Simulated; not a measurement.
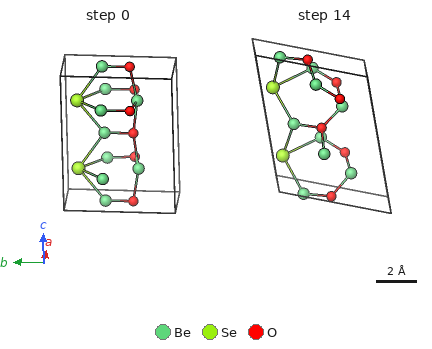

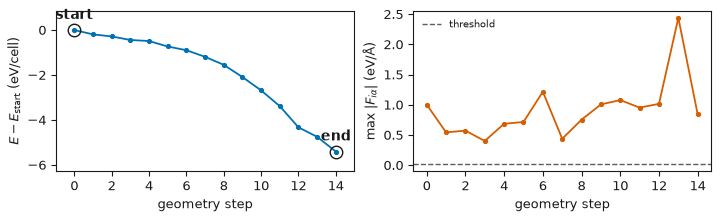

First and last geometry of a relaxation of a crystal of Be3SeO2 (a generated structure, set up in P1) (coarse preliminary run), with the history of the run. A ball-and-stick model of the cell of the calculation, seen from a free direction.

Theory: DFT PBE, scalar-relativistic, plane waves, PAW.

The input:
```yaml
crystal:
  lattice:
    - [-0.0550534814, 3.6214340915, 0.030276869]
    - [0.0729757017, 0.0480878819, 5.6637549657]
    - [7.2133359625, -0.1101069628, 0.0918932452]
  atoms:
    - { symbol: Be, position: [-0.0035828764, 0.6432308924, 0.24225652] }
    - { symbol: Be, position: [-0.0068929561, 0.6433505343, 0.7536613864] }
    - { symbol: Be, position: [0.4952796843, 0.6390873395, 0.5075787635] }
    - { symbol: Be, position: [0.5000819274, 0.6455351975, 1.0010124558] }
    - { symbol: Be, position: [0.5003458686, 0.3414683089, 0.2460672254] }
    - { symbol: Be, position: [0.5128054269, 0.3379661116, 0.7506525557] }
    - { symbol: Se, position: [0.5131190023, 0.8822512219, 0.235156244] }
    - { symbol: Se, position: [0.4797201426, 0.8770642951, 0.7455436665] }
    - { symbol: O, position: [-0.0172692551, 0.3952562149, 0.2566718741] }
    - { symbol: O, position: [0.0057497166, 0.3820450901, 0.7532134358] }
    - { symbol: O, position: [0.5211145275, 0.3812714161, 0.5053894171] }
    - { symbol: O, position: [0.4995287913, 0.3968185578, 1.0027964559] }
basis:
  ecutwfc: 420
kpoints:
  mp_grid: { grid: [6, 4, 4] }
hamiltonian:
  xc: pbe
scf:
  occupations: { method: gaussian, width: 0.2 }
  lower_state_search: "off"
output:
  forces: true
  stress: true
  eigenvalues: true
relax:
  adjacent_minimum: "off"
  f_tol: 0.025
  max_steps: 60
  cell: { stress_tol: 0.25 }
```

Command:
```bash
dft run input.yaml --threads 1 --pin off --max-ram 2560MiB --backend cpu --events-out ev --progress --plain --runs-dir out
```

### Did the run converge, and what did it change?

The run was cut off at its time limit before the relaxation converged, so the last structure is only a point on the way. The largest moves relative to the cell, 0.99 Å, are those of Be2 and Be6. Be2 goes along [1 −3 2]. Largest moves by element: Be 0.99 Å, O 0.84 Å, Se 0.64 Å. The volume changes by +1.6 %, with a 3.622 → 3.709 Å (+2.4 %), b 5.664 → 5.835 Å (+3.0 %), c 7.215 → 7.609 Å (+5.5 %), α 88.5° → 74.2°, β 91.7° → 99.1°, γ 89.0° → 77.2°. Among the contacts that change: Be6–O12 1.860 → 3.465 Å, Be1–O11 2.994 → 1.492 Å, Be2–O12 2.852 → 1.499 Å, Be5–O11 1.890 → 3.233 Å. New bonds form: Be1–O11 (2.99 → 1.49 Å), Be2–O12 (2.85 → 1.50 Å). Bonds break: Be1–Se7 (2.33 → 3.39 Å), Be2–Se8 (2.22 → 3.56 Å), Be5–O11 (1.89 → 3.23 Å), Be5–O9 (1.90 → 2.63 Å). Among the angles between lasting bonds that change: O10–Be6–O11 86.9° → 125.5°, Be2–O10–Be6 97.1° → 133.2°, O9–Be5–O12 89.2° → 119.7°. The space group stays P1 (No. 1). After 14 geometry steps the energy has fallen by 5.405 eV per cell of the calculation. Largest force component: 1 eV/Å at the start, 0.84 eV/Å at the end. Pressure: 1.22 GPa at the start and 1.25 GPa at the end. The run took 6.2 min on 1 thread of Intel(R) Xeon(R) 6975P-C (Granite Rapids) (shared host), peak memory 0.59 GiB.

```
step  E − E(0), meV/atom  largest force component, eV/Å  pressure, GPa  volume, Å³/atom
   0                0.00                         1.0035           1.22           12.324
   1              -16.20                         0.5438           0.18           12.495
   2              -23.75                         0.5725           0.41           12.559
   3              -36.91                         0.4011           0.72           12.941
   4              -40.90                         0.6860           1.68           13.087
   5              -61.02                         0.7152           0.87           13.619
   6              -74.87                         1.2165          -0.30           14.121
   7              -99.33                         0.4378          -0.08           14.008
   8             -128.99                         0.7534          -0.81           13.712
   9             -174.33                         1.0066          -0.98           13.456
  10             -223.80                         1.0778          -0.43           13.182
  11             -282.25                         0.9533           0.60           12.934
  12             -360.72                         1.0155          -0.59           12.800
  13             -395.88                         2.4394           1.45           12.572
  14             -450.39                         0.8409           1.25           12.524
```
